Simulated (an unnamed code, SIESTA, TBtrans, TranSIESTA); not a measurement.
## Transport through Ni chain with one bond drawn out by 0.9 Å

Which level of theory is enough for the transmission of Ni chain with one bond drawn out by 0.9 Å? The current runs along the third cell vector; the first and last atoms are layers of the leads.

Program: SIESTA 5.4.2, TranSIESTA 5.4.2, TBtrans 5.4.2 and the unnamed code. Level of theory: PBE, numerical atomic orbitals (DZP), PseudoDojo norm-conserving files converted to PSML; other levels are named step by step, in the first sound run; inputs show where later runs differ. Results are calculated unless marked as measured.

## 1. Set-up

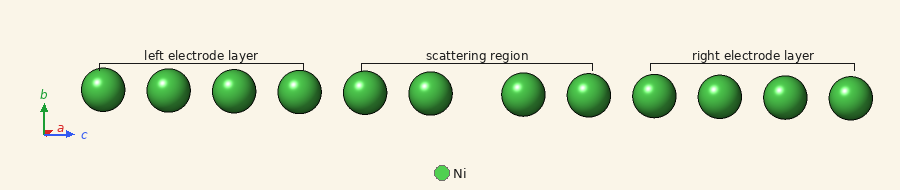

The cell as given, from the side, with the c axis across the page (nickel green).

The cell holds 12 atoms: 12 Ni. Its edges and angles: a = 9.000 Å, b = 9.000 Å, c = 26.820 Å, α = 90.0°, β = 90.0°, γ = 90.0°. Regions: left electrode layer, 4 atoms (4 Ni); scattering region, 4 atoms (4 Ni); right electrode layer, 4 atoms (4 Ni). Vacuum lies along a and b. The structure's axis is c.

Structure file:

```cif
data_structure
_symmetry_space_group_name_H-M 'P 1'
_symmetry_Int_Tables_number 1
_cell_length_a 9.0000
_cell_length_b 9.0000
_cell_length_c 26.8200
_cell_angle_alpha 90.000
_cell_angle_beta 90.000
_cell_angle_gamma 90.000
_cell_volume 2172.42
loop_
_atom_site_label
_atom_site_type_symbol
_atom_site_fract_x
_atom_site_fract_y
_atom_site_fract_z
_atom_site_occupancy
Ni1 Ni 0.50000 0.50000 0.04027 1
Ni2 Ni 0.50000 0.50000 0.12081 1
Ni3 Ni 0.50000 0.50000 0.20134 1
Ni4 Ni 0.50000 0.50000 0.28188 1
Ni5 Ni 0.50000 0.50000 0.36242 1
Ni6 Ni 0.50000 0.50000 0.44295 1
Ni7 Ni 0.50000 0.50000 0.55705 1
Ni8 Ni 0.50000 0.50000 0.63758 1
Ni9 Ni 0.50000 0.50000 0.71812 1
Ni10 Ni 0.50000 0.50000 0.79866 1
Ni11 Ni 0.50000 0.50000 0.87919 1
Ni12 Ni 0.50000 0.50000 0.95973 1
```

## 2. One principal layer of the lead

First the electrode alone: a periodic run of one principal layer, saved for the self-energies. Its Fermi level is the reference for all that follows.

File ELEC.fdf:

```
SystemLabel ELEC
NumberOfAtoms 4
NumberOfSpecies 1
%block ChemicalSpeciesLabel
  1 28 Ni
%endblock ChemicalSpeciesLabel
LatticeConstant 1.0 Ang
%block LatticeVectors
  9.000000 0.000000 0.000000
  0.000000 9.000000 0.000000
  0.000000 0.000000 8.640000
%endblock LatticeVectors
AtomicCoordinatesFormat Ang
%block AtomicCoordinatesAndAtomicSpecies
  4.500000 4.500000 1.080000 1
  4.500000 4.500000 3.240000 1
  4.500000 4.500000 5.400000 1
  4.500000 4.500000 7.560000 1
%endblock AtomicCoordinatesAndAtomicSpecies
%block DM.InitSpin
  1 1.00
  2 1.00
  3 1.00
  4 1.00
%endblock DM.InitSpin
XC.Functional GGA
XC.Authors PBE
PAO.BasisSize DZP
PAO.EnergyShift 0.01 Ry
PAO.SplitNorm 0.15
Mesh.Cutoff 300 Ry
ElectronicTemperature 300 K
Spin polarized
MaxSCFIterations 200
SCF.MustConverge true
SCF.DM.Tolerance 0.0001
SCF.H.Tolerance 0.001 eV
SCF.Mixer.Method Pulay
SCF.Mixer.Weight 0.05
SCF.Mixer.History 10
WriteMullikenPop 1
%block kgrid.MonkhorstPack
  1 0 0 0.0
  0 1 0 0.0
  0 0 36 0.0
%endblock kgrid.MonkhorstPack
Diag.ParallelOverK true
TS.HS.Save true
TS.DE.Save true
```

Started as:

```console
> OMP_NUM_THREADS=1 mpirun -n 4 siesta ELEC.fdf > dzp.lead.out
```

Output:

```text
[set-up: chosen lines alone; mixer, timer, moment and ruler lines and repeats of a warning are left out throughout]
                           *  WELCOME TO SIESTA  *
reinit: Reading from file ELEC.fdf
reinit: System Label: ELEC
Semicore shell(s) with  8 electrons included in the valence for Ni
%block PAO.Basis                 # Define Basis set
# WARNING: This information might be incomplete!
Ni                    5                    # Species label, number of l-shells
 n=3   0   1                         # n, l, Nzeta
   2.208
   1.000
 n=4   0   2                         # n, l, Nzeta
   6.167      4.453
   1.000      1.000
 n=3   1   1                         # n, l, Nzeta
   2.442
   1.000
 n=4   1   1                         # n, l, Nzeta
   6.167
   1.000
 n=3   2   2                         # n, l, Nzeta
   3.774      2.322
   1.000      1.000
%endblock PAO.Basis
siesta: System type = chain
initatomlists: Number of atoms, orbitals, and projectors:      4    76    72
redata: Spin configuration                          = collinear
redata: Mesh Cutoff                                 =   300.0000 Ry
redata: Max. number of SCF Iter                     =      200
Total number of electrons:    72.000000
siesta: k-grid: Number of k-points = 19
Attempting to read DM from file... Failed...
InitMesh: MESH = 96 x 96 x 96 = 884736
InitMesh: Mesh cutoff (required, used) =   300.000   314.456 Ry
[...]
iscf     Eharris(eV)        E_KS(eV)     FreeEng(eV)     dDmax    Ef(eV) dHmax(eV)
   scf:    1   -18215.022573   -18228.166703   -18228.207379  0.805573 -1.549271 15.309003
   scf:    2   -18239.542803   -18234.273147   -18234.316000  0.140971 -2.046253 11.101026
   scf:    3   -18242.723783   -18240.343979   -18240.395103  0.321421 -3.302743  2.132303
   scf:    4   -18240.141052   -18240.392259   -18240.444594  0.088531 -3.684104  1.248767
   scf:    5   -18240.471756   -18240.448909   -18240.500466  0.070319 -3.642394  1.223067
   scf:    6   -18240.441482   -18240.445243   -18240.496885  0.002452 -3.646346  1.244766
   scf:    7   -18240.564471   -18240.553798   -18240.603834  0.057698 -3.390735  0.212068
   scf:    8   -18240.553479   -18240.553653   -18240.603675  0.000915 -3.389015  0.213425
   scf:    9   -18240.546614   -18240.550574   -18240.600426  0.009273 -3.371938  0.335557
   scf:   10   -18240.557693   -18240.554494   -18240.604336  0.008195 -3.400590  0.196945
   scf:   11   -18240.554347   -18240.554417   -18240.604272  0.002546 -3.402278  0.194962
   scf:   12   -18240.555453   -18240.554915   -18240.604923  0.018449 -3.431625  0.051058
   scf:   13   -18240.554938   -18240.554933   -18240.604972  0.001643 -3.435419  0.028691
   scf:   14   -18240.553652   -18240.554460   -18240.604389  0.003682 -3.420414  0.111724
   scf:   15   -18240.555189   -18240.554884   -18240.604933  0.009530 -3.433843  0.033996
   scf:   16   -18240.554881   -18240.554921   -18240.605018  0.002071 -3.442486  0.015689
   scf:   17   -18240.554978   -18240.554941   -18240.605021  0.002986 -3.438604  0.010960
   scf:   18   -18240.554973   -18240.554958   -18240.605027  0.000294 -3.437242  0.003227
   scf:   19   -18240.554963   -18240.554961   -18240.605027  0.000064 -3.436948  0.001785
   scf:   20   -18240.554965   -18240.554963   -18240.605028  0.000058 -3.436676  0.000272
SCF Convergence by DM+H criterion
max |DM_out - DM_in|         :     0.0000578864
max |H_out - H_in|      (eV) :     0.0002716805
SCF cycle converged after 20 iterations
[...]
siesta: E_KS(eV) =           -18240.5550
[...]
Max    0.000006    constrained
[...]
siesta: Final energy (eV):
siesta:  Band Struct. =   -2637.731671
siesta:       Kinetic =    8687.489073
siesta:       Hartree =   15791.149002
siesta:         Edftu =       0.000000
siesta:       Eso     =       0.000000
siesta:    Ext. field =       0.000000
siesta:         Exch. =   -2217.154515
siesta:         Corr. =    -115.338457
siesta:     Bulk bias =       0.000000
siesta:   Exch.-corr. =   -2332.492972
siesta:  Ion-electron =  -40492.621475
siesta:       Ion-ion =     105.921409
siesta:       Ekinion =       0.000000
siesta: D3 dispersion =       0.000000
siesta:         Total =  -18240.554963
siesta:         Fermi =      -3.436676
[...]
WARNING: BASIS_ENTHALPY and BASIS_HARRIS_ENTHALPY files are deprecated. They will be removed in future releases.
[...]
Mulliken Atomic Populations:
Atom #   charge [q] valence [e]      Sz [e]  Species
     1     0.000001   17.999999    1.236282  Ni
     2     0.000001   17.999999    1.236282  Ni
     3    -0.000001   18.000001    1.236280  Ni
     4    -0.000001   18.000001    1.236280  Ni
-------------------------------------------
 Total     0.000000                4.945124
[...]
Job completed
Job completed
```

Run time: 5.7 s. Hardware: 4 MPI ranks of Arm Neoverse V1, shared host; peak memory 0.78 GiB.

Numbers from this step:

```yaml
free_energy: -18240.6050 eV
fermi_energy: -3.437 eV
orbitals: 76
largest_coupling_past_the_next_principal_layer: 0 eV
```

SIESTA lists orbital radii in bohr. The longest on the lead's atoms, 6.17 bohr, is 3.26 Å, so two such orbitals overlap up to 6.53 Å; the nearest atoms of layers two apart are 10.80 Å apart. The projectors of the pseudopotentials let the Hamiltonian reach a little farther than the overlap.

A principal layer may touch only the next one. The stored Hamiltonian has no element past the next layer.

## 3. Self-consistent junction, 0 V, case PBE, DZP

This step: PBE, numerical atomic orbitals (DZP), PseudoDojo norm-conserving files converted to PSML; open system by non-equilibrium Green functions (TranSIESTA 5.4.2).

Now the junction itself. A periodic cycle gives a start, then the density is found from Green functions with open boundaries, summed on a complex contour that starts below the deepest valence shell.

File DEV.fdf:

```
SystemLabel DEV
NumberOfAtoms 12
NumberOfSpecies 1
%block ChemicalSpeciesLabel
  1 28 Ni
%endblock ChemicalSpeciesLabel
LatticeConstant 1.0 Ang
%block LatticeVectors
  9.000000 0.000000 0.000000
  0.000000 9.000000 0.000000
  0.000000 0.000000 26.820000
%endblock LatticeVectors
AtomicCoordinatesFormat Ang
%block AtomicCoordinatesAndAtomicSpecies
  4.500000 4.500000 1.080000 1
  4.500000 4.500000 3.240000 1
  4.500000 4.500000 5.400000 1
  4.500000 4.500000 7.560000 1
  4.500000 4.500000 9.720000 1
  4.500000 4.500000 11.880000 1
  4.500000 4.500000 14.940000 1
  4.500000 4.500000 17.100000 1
  4.500000 4.500000 19.260000 1
  4.500000 4.500000 21.420000 1
  4.500000 4.500000 23.580000 1
  4.500000 4.500000 25.740000 1
%endblock AtomicCoordinatesAndAtomicSpecies
%block DM.InitSpin
  1 1.00
  2 1.00
  3 1.00
  4 1.00
  5 1.00
  6 1.00
  7 1.00
  8 1.00
  9 1.00
  10 1.00
  11 1.00
  12 1.00
%endblock DM.InitSpin
XC.Functional GGA
XC.Authors PBE
PAO.BasisSize DZP
PAO.EnergyShift 0.01 Ry
PAO.SplitNorm 0.15
Mesh.Cutoff 300 Ry
ElectronicTemperature 300 K
Spin polarized
MaxSCFIterations 200
SCF.MustConverge true
SCF.DM.Tolerance 0.002
SCF.H.Tolerance 0.03 eV
TS.SCF.DM.Tolerance 0.0001
TS.SCF.H.Tolerance 2.205e-04 Ry
SCF.Mixer.Method Pulay
SCF.Mixer.Weight 0.05
SCF.Mixer.History 10
WriteMullikenPop 1
%block kgrid.MonkhorstPack
  1 0 0 0.0
  0 1 0 0.0
  0 0 6 0.0
%endblock kgrid.MonkhorstPack
%block TS.Elecs
  Left
  Right
%endblock TS.Elecs
%block TS.Elec.Left
  HS ELEC.TSHS
  DM-init bulk
  chemical-potential Left
  semi-inf-direction -A3
  electrode-position 1
  bulk true
  Eta 0.0001 eV
  Out-of-core true
  tbt.Out-of-core false
%endblock TS.Elec.Left
%block TS.Elec.Right
  HS ELEC.TSHS
  DM-init bulk
  chemical-potential Right
  semi-inf-direction +A3
  electrode-position end -1
  bulk true
  Eta 0.0001 eV
  Out-of-core true
  tbt.Out-of-core false
%endblock TS.Elec.Right
%block TS.ChemPots
  Left
  Right
%endblock TS.ChemPots
%block TS.ChemPot.Left
  mu V/2
  contour.eq
    begin
      C-Left
      T-Left
    end
%endblock TS.ChemPot.Left
%block TS.Contour.C-Left
  part circle
  from -130.0 eV + V/2 to -10 kT + V/2
  points 40
  method g-legendre
%endblock TS.Contour.C-Left
%block TS.Contour.T-Left
  part tail
  from prev to inf
  points 10
  method g-fermi
%endblock TS.Contour.T-Left
%block TS.ChemPot.Right
  mu -V/2
  contour.eq
    begin
      C-Right
      T-Right
    end
%endblock TS.ChemPot.Right
%block TS.Contour.C-Right
  part circle
  from -130.0 eV - V/2 to -10 kT - V/2
  points 40
  method g-legendre
%endblock TS.Contour.C-Right
%block TS.Contour.T-Right
  part tail
  from prev to inf
  points 10
  method g-fermi
%endblock TS.Contour.T-Right
TS.Elecs.Neglect.Principal true
TS.Contours.Eq.Pole 2.5 eV
%block TS.Contours.nEq
  neq
%endblock TS.Contours.nEq
%block TS.Contour.nEq.neq
  part line
  from -|V|/2 - 5 kT to |V|/2 + 5 kT
  delta 0.02 eV
  method mid-rule
%endblock TS.Contour.nEq.neq
SaveElectrostaticPotential true
DM.UseSaveDM true
SolutionMethod transiesta
TS.Voltage 0 eV
TS.SCF.dQ.Converge false
TS.Contours.nEq.Eta 0.005 eV
```

Started as:

```console
> OMP_NUM_THREADS=1 mpirun -n 4 siesta DEV.fdf > dzp.scf0.out
```

Output:

```text
[set-up: chosen lines alone; mixer, timer, moment and ruler lines and repeats of a warning are left out throughout]
                           *  WELCOME TO SIESTA  *
reinit: Reading from file DEV.fdf
reinit: System Label: DEV
Semicore shell(s) with  8 electrons included in the valence for Ni
# WARNING: This information might be incomplete!
siesta: System type = chain
initatomlists: Number of atoms, orbitals, and projectors:     12   228   216
redata: Spin configuration                          = collinear
redata: Mesh Cutoff                                 =   300.0000 Ry
redata: Max. number of SCF Iter                     =      200
Total number of electrons:   216.000000
siesta: k-grid: Number of k-points = 4
ts: Voltage                                         =    0.0000 Volts
ts: Electronic temperature                          =  300.000000 K
ts: Solution method                                 =    BTD
ts:           >> Electrodes <<
ts: >> Left
ts:   Semi-infinite direction for electrode         = negative wrt. E3
ts:   Chemical shift                                =    0.000000 eV
ts:   Electronic temperature                        =  300.000000 K
ts:   Bulk H, S in electrode region                 =    T
ts: >> Right
ts:   Semi-infinite direction for electrode         = positive wrt. E3
ts:   Chemical shift                                =    0.000000 eV
ts:   Electronic temperature                        =  300.000000 K
ts:   Bulk H, S in electrode region                 =    T
ts:            >> Residual contour <<
ts:    Number of poles                              =   16
ts:          >> Equilibrium contour <<
 Left principal cell is perfect!
 Right principal cell is perfect!
Attempting to read DM, EDM from TSDE file... Failed...
Attempting to read DM from file... Failed...
transiesta: Initialization run using siesta
InitMesh: MESH = 96 x 96 x 288 = 2654208
InitMesh: Mesh cutoff (required, used) =   300.000   314.456 Ry
[...]
iscf     Eharris(eV)        E_KS(eV)     FreeEng(eV)     dDmax    Ef(eV) dHmax(eV)
   scf:    1   -54642.564507   -54681.892990   -54682.014479  0.805265 -1.526216 25.143914
   scf:    2   -54394.696260   -54605.697065   -54605.778961  0.592045 -2.110543 46.111323
   scf:    3   -54040.806249   -54559.367773   -54559.451589  1.216056 -1.998038 81.514282
   scf:    4   -54677.758156   -54663.148108   -54663.237964  0.783692 -2.815509 41.559398
   scf:    5   -54687.375898   -54703.927046   -54704.090317  0.785548 -3.312498 16.172012
   scf:    6   -54683.604937   -54711.853749   -54711.993064  0.491284 -3.461171 17.533681
   scf:    7   -54712.399908   -54718.879554   -54719.047783  0.236121 -3.535495  6.461510
   scf:    8   -54673.536311   -54706.855753   -54706.990875  0.217762 -3.542293 21.245153
   scf:    9   -54713.947299   -54710.553077   -54710.695356  0.029632 -3.544171 18.024215
   scf:   10   -54561.047441   -54678.850011   -54678.979217  0.861668 -3.497552 41.227997
   scf:   11   -54660.962707   -54670.260381   -54670.383804  0.089539 -3.516522 44.775173
   scf:   12   -54716.981254   -54696.455464   -54696.600395  0.261837 -3.502602 31.075604
[... 186 further cycles ...]
ts-scf:   14   -66248.748643   -66248.756674   -66248.756674  0.001198 -3.442462  0.181337
ts-q:         D        E1        C1        E2        C2         dQ    Qup-Qdn
ts-q:    71.478    71.509     0.506    71.509     0.506 -0.862E-03  0.151E+02
ts-scf:   15   -66248.817144   -66248.786683   -66248.786683  0.002050 -3.442462  0.066851
ts-q:    71.482    71.509     0.506    71.509     0.506  0.384E-02  0.151E+02
ts-scf:   16   -66248.817929   -66248.802159   -66248.802159  0.001300 -3.442462  0.007230
ts-q:    71.481    71.509     0.506    71.509     0.506  0.249E-02  0.151E+02
ts-scf:   17   -66248.792414   -66248.797346   -66248.797346  0.001344 -3.442462  0.016557
ts-q:    71.482    71.509     0.506    71.509     0.506  0.340E-02  0.151E+02
ts-scf:   18   -66248.803446   -66248.800360   -66248.800360  0.000391 -3.442462  0.005134
ts-q:    71.482    71.509     0.506    71.509     0.506  0.347E-02  0.151E+02
ts-scf:   19   -66248.800664   -66248.800509   -66248.800509  0.000127 -3.442462  0.004324
ts-q:    71.482    71.509     0.506    71.509     0.506  0.352E-02  0.151E+02
ts-scf:   20   -66248.797091   -66248.798798   -66248.798798  0.000289 -3.442462  0.003401
ts-q:    71.482    71.509     0.506    71.509     0.506  0.349E-02  0.151E+02
ts-scf:   21   -66248.799401   -66248.799101   -66248.799101  0.000402 -3.442462  0.003103
ts-q:    71.482    71.509     0.506    71.509     0.506  0.352E-02  0.151E+02
ts-scf:   22   -66248.800012   -66248.799555   -66248.799555  0.000197 -3.442462  0.002185
ts-q:    71.482    71.509     0.506    71.509     0.506  0.354E-02  0.151E+02
ts-scf:   23   -66248.796753   -66248.798152   -66248.798152  0.000858 -3.442462  0.001828
ts-q:    71.482    71.509     0.506    71.509     0.506  0.349E-02  0.151E+02
ts-scf:   24   -66248.796204   -66248.797180   -66248.797180  0.000106 -3.442462  0.001562
ts-q:    71.482    71.509     0.506    71.509     0.506  0.350E-02  0.151E+02
ts-scf:   25   -66248.797571   -66248.797376   -66248.797376  0.000071 -3.442462  0.001430
SCF Convergence by DM+H criterion
max |DM_out - DM_in|         :     0.0000712261
max |H_out - H_in|      (eV) :     0.0014299558
     Q(TS) - Q(dev)          :     0.0034960589
SCF cycle converged after 25 iterations
[...]
siesta: E_KS(eV) =           -54720.2481
[...]
Max    0.177193    constrained
[...]
Max    0.177193    constrained
[...]
transiesta: Charge distribution, target =    216.00000
Total charge                  [Q]  :    115.55571    100.44778    216.00350
Device                        [D]  :     38.38867     33.09311
Left                          [E1] :    38.25734     33.25197
Left                 / device [C1] :     0.21857      0.28764
Right                         [E2] :    38.25734     33.25197
Right                / device [C2] :     0.21857      0.28763
Other                         [O]  :      0.21522      0.27547
Excess charge                [dQ]  :  3.49606E-03
[...]
siesta: Final energy (eV):
siesta:  Band Struct. =   -7919.725890
siesta:       Kinetic =   26066.336993
siesta:       Hartree =   46899.742087
siesta:         Edftu =       0.000000
siesta:       Eso     =       0.000000
siesta:    Ext. field =       0.000000
siesta:         Exch. =   -6651.383721
siesta:         Corr. =    -345.591557
siesta:     Bulk bias =       0.000000
siesta:   Exch.-corr. =   -6996.975278
siesta:  Ion-electron = -120541.745109
siesta:       Ion-ion =    -147.606788
siesta:       Ekinion =       0.000000
siesta: D3 dispersion =       0.000000
siesta:         Total =  -54720.248095
ts:         E-dN  =       0.000000
ts:     Band Stru =   -2639.782080
ts:       Kinetic =    8694.038658
ts:      Ion-elec = -114697.996055
ts:         Total =  -66248.797376
siesta:         Fermi =      -3.442462
siesta: Atomic forces (eV/Ang):
siesta:      1    0.000000   -0.000000   -0.010697
siesta:      2    0.000000   -0.000000   -0.019401
siesta:      3   -0.000000   -0.000000    0.135519
siesta:      4   -0.000000    0.000000    0.026601
siesta:      5    0.000000    0.000000   -0.007780
siesta:      6    0.000000   -0.000000    0.177193
siesta:      7   -0.000000   -0.000000   -0.177177
siesta:      8    0.000000   -0.000000    0.007731
siesta:      9    0.000000    0.000000   -0.026524
siesta:     10   -0.000000    0.000000   -0.135542
siesta:     11   -0.000000    0.000000    0.019379
siesta:     12   -0.000000   -0.000000    0.010697
siesta: ----------------------------------------
siesta:    Tot    0.000000   -0.000000   -0.000000
[...]
WARNING: BASIS_ENTHALPY and BASIS_HARRIS_ENTHALPY files are deprecated. They will be removed in future releases.
[...]
Mulliken Atomic Populations:
Atom #   charge [q] valence [e]      Sz [e]  Species
     1     0.000001   17.999999    1.236282  Ni
     2     0.000001   17.999999    1.236282  Ni
     3    -0.001105   18.001105    1.235979  Ni
     4    -0.006655   18.006655    1.232173  Ni
     5    -0.070360   18.070360    1.249138  Ni
     6     0.076362   17.923638    1.364108  Ni
     7     0.076369   17.923631    1.364116  Ni
     8    -0.070355   18.070355    1.249133  Ni
     9    -0.006651   18.006651    1.232177  Ni
    10    -0.001103   18.001103    1.235981  Ni
    11    -0.000001   18.000001    1.236280  Ni
    12    -0.000001   18.000001    1.236280  Ni
-------------------------------------------
 Total    -0.003496               15.107928
[...]
dhscf: Vacuum level (max, mean) =    0.030492   -0.011860 eV
[...]
Job completed
Job completed
```

Run time: 2.7 min. Hardware: 4 MPI ranks; peak memory 1.1 GiB.

Numbers from this step:

```yaml
orbitals: 228
excess_charge_of_the_open_region: 0.0035 e
```

Mulliken moment by atom:

```
atom  Mulliken moment (μB)
 Ni1                  1.24
 Ni2                  1.24
 Ni3                  1.24
 Ni4                  1.23
 Ni5                  1.25
 Ni6                  1.36
 Ni7                  1.36
 Ni8                  1.25
 Ni9                  1.23
Ni10                  1.24
Ni11                  1.24
Ni12                  1.24
```

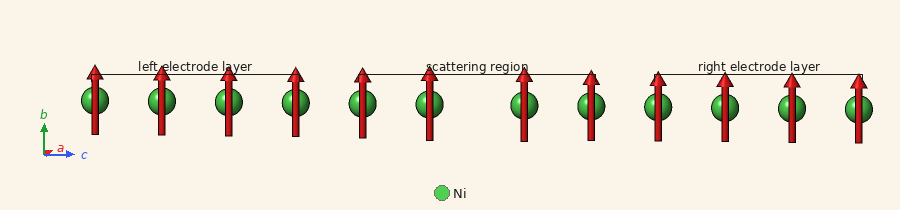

Mulliken moment as arrows, the longest 1.36 μB. Up and down stand for the sign. Arrows give size and sign along the axis of quantisation, drawn up and down the page.

The open region is not held to a fixed charge; it ends 0.0035 electron over neutrality, which is small.

[end of part 1 of 4]

[Logs are printed without paths, hosts, clocks, repeated set-up lines and the standing remarks that a program may print on its own settings, such as how far it seeks lower states.]

[Hosts, paths, dates, database ids (printed as entryN), source tags and the programs' standing remarks are cut or masked in the printed files.]

[The hand estimate by Mott's formula is printed only where it lies within 25 % of the full integral.]
